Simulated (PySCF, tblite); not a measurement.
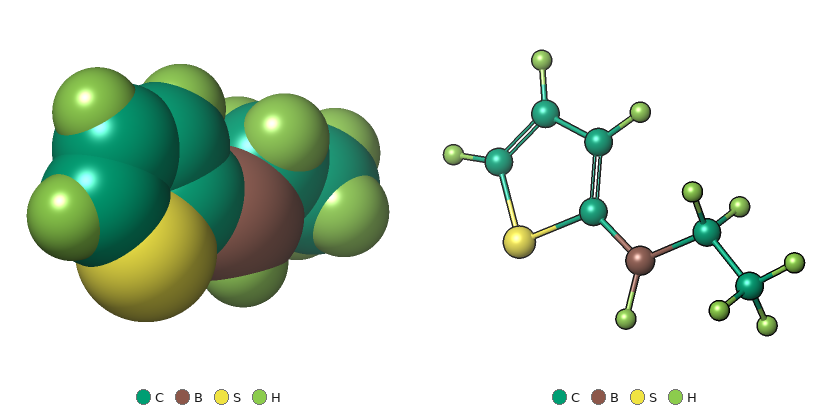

Both panels show the same species.

Computed geometry: GFN2-xTB optimisation. A GFN2-xTB frequency run at this geometry shows a minimum.

**Which formula does it have?**

C6H9BS, 17 atoms: 6 carbon, 9 hydrogen, 1 boron and 1 sulfur.

**Give the symmetry (Schoenflies symbol).**

Cs.

**How many bonds of each kind are drawn?**

8 C–H, 4 C–C, 2 C–B, 2 C–S, 1 B–H.

More results for the same structure follow; atom numbers are the same in all pictures, views and colours differ.

Dipole moment

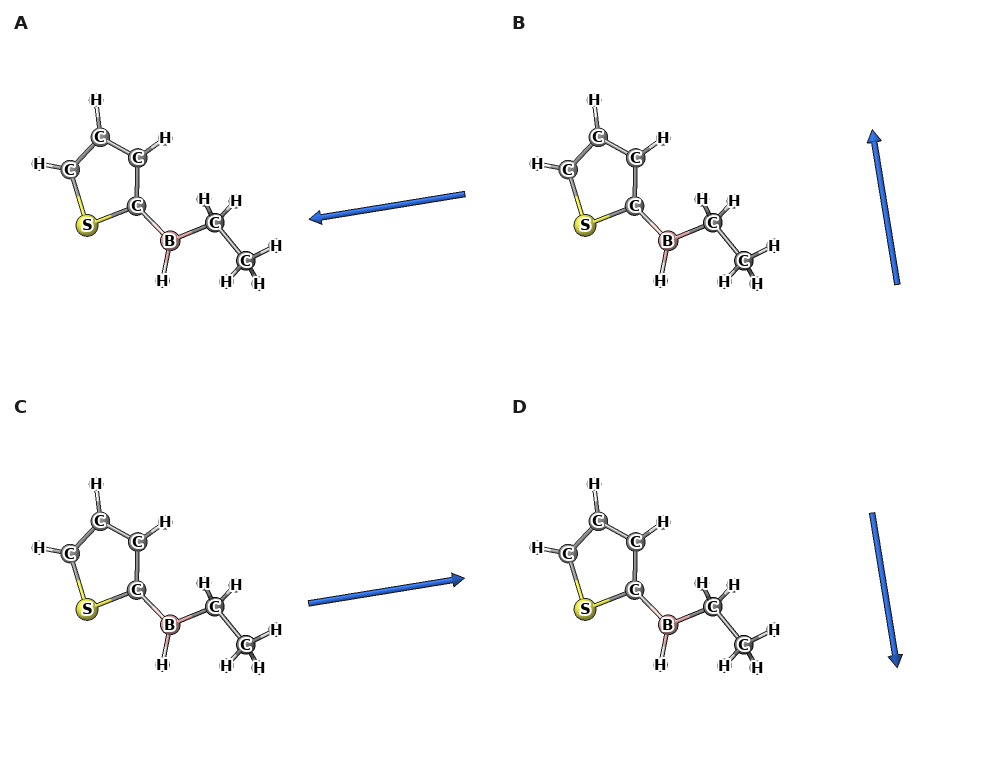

The same molecule four times, each with an arrow. A GFN2-xTB frequency run at this geometry shows a minimum. Properties computed with ωB97X-D/def2-SVPD, gas phase (PySCF 2.14.0).

**Which arrow points along the dipole moment, from the negative to the positive end?**

B. The dipole moment is 1.61 D.

Bond orders

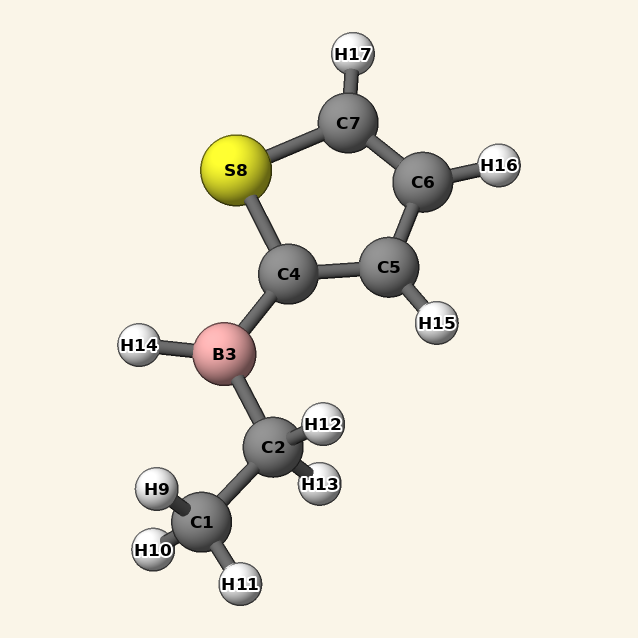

Every bond is drawn as one stick. A GFN2-xTB frequency run at this geometry shows a minimum. Level of theory: PBE0/pcSseg-1 (PySCF 2.14.0).

List the Mayer bond orders of C1–C2, C2–B3, B3–C4, C4–C5, C4–S8, C5–C6, C6–C7, C7–S8 (bonds between heavy atoms, one of each equivalent set).

| bond | Mayer order | length (Å) |
| --- | --- | --- |
| C1–C2 | 1.07 | 1.530 |
| C2–B3 | 0.98 | 1.581 |
| B3–C4 | 0.97 | 1.528 |
| C4–C5 | 1.52 | 1.378 |
| C4–S8 | 1.15 | 1.750 |
| C5–C6 | 1.33 | 1.403 |
| C6–C7 | 1.51 | 1.364 |
| C7–S8 | 1.24 | 1.709 |

Excitation

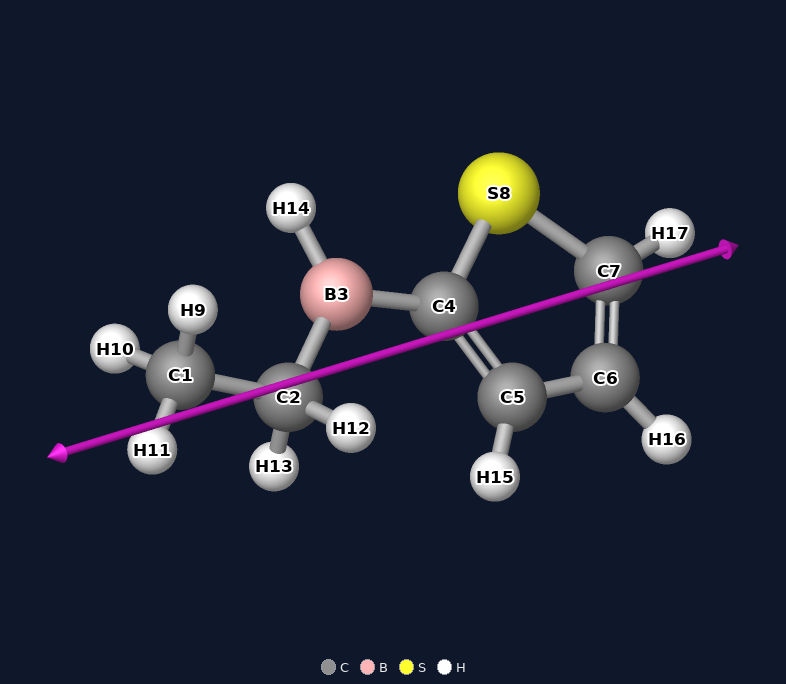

The double arrow shows the direction of the transition dipole to excited singlet state 1 (its length means nothing). A GFN2-xTB frequency run at this geometry shows a minimum. Method: TDDFT ωB97X-D/def2-SVPD, vertical, gas phase, core orbitals frozen in the response (PySCF 2.14.0).

**How is the transition polarised?**

Nearly parallel to the C5–C6 bond.

**Where does the transition lie, and how strong is it?**

4.92 eV (252 nm), oscillator strength 0.26, mainly HOMO → LUMO (weight 0.81); transition dipole 3.70 D.

The geometry is semi-empirical. Around B such bond lengths and angles can be off by a tenth of an ångström or more and by several degrees, and values that hang on the shape move with them.

Wall time of the runs with 17 atoms in the input: PBE0/pcSseg-1 NMR shielding in PySCF, 52 s; TDDFT wB97X-D/def2-SVPD in PySCF, 1.8 min. They ran on one thread of Arm Neoverse N1. The times give a sense of scale, and aren't a controlled comparison. The hosts were shared with other jobs.
